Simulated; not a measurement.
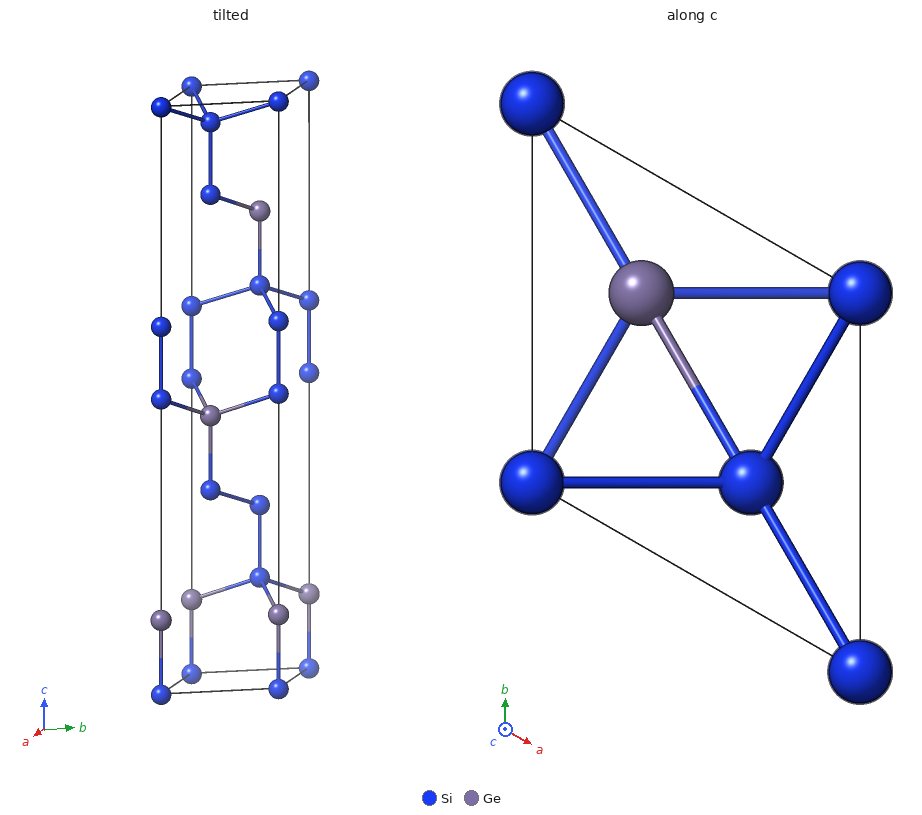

We look at a ball-and-stick model of the crystal slightly off an axis and along the c axis. The conventional unit cell is drawn as a box.

Si$_{3}$Ge, space group R3m (No. 160), a = 4.036 Å, b = 4.036 Å, c = 19.761 Å, α = 90.00°, β = 90.00°, γ = 120.00°. It goes back to a structure type filled with these elements by a generator (whether the compound takes this form wasn't checked). The cell was then strained or its atoms displaced on purpose. It went into a calculation with the program.

This one geometry was computed with an electronic-structure code (DFT, plane waves, PAW) at three levels of theory: PBE, r2SCAN and HSE06. It was relaxed with r2SCAN and then strained.

**Which level gives the highest pressure at this volume, and what does that say about its equilibrium volume?**

Highest: PBE (-6.1 GPa), which points to the largest equilibrium volume. Lowest, with the smallest volume: r2SCAN (-8.0 GPa) and HSE06 (-8.2 GPa). Levels within 0.5 GPa of each other can't be told apart.

**How does the band gap change with the level of theory?**

PBE: a gap of 0.62 eV, indirect; r2SCAN: a gap of 0.85 eV, indirect; HSE06: a gap of 1.21 eV, indirect.

**Collect the results in a table.**

| level | cutoff (eV) | k-mesh of the run's cell | gap (eV) | pressure (GPa) |
| --- | --- | --- | --- | --- |
| PBE | 420 | 8×8×8 | 0.62 | -6.1 |
| r2SCAN | 500 | 8×8×8 | 0.85 | -8.0 |
| HSE06 | 420 | 6×6×6 | 1.21 | -8.2 |

Gaps are taken on the k-mesh, the band path or extra points of each run.

Wall-clock times with 4 atoms in the input: PBE single point, 6.3 s; r2SCAN single point, 16 s; HSE06 single point, 5.6 min. They ran on 4 threads (processor not recorded). This isn't a like-for-like benchmark. The program was a development build.
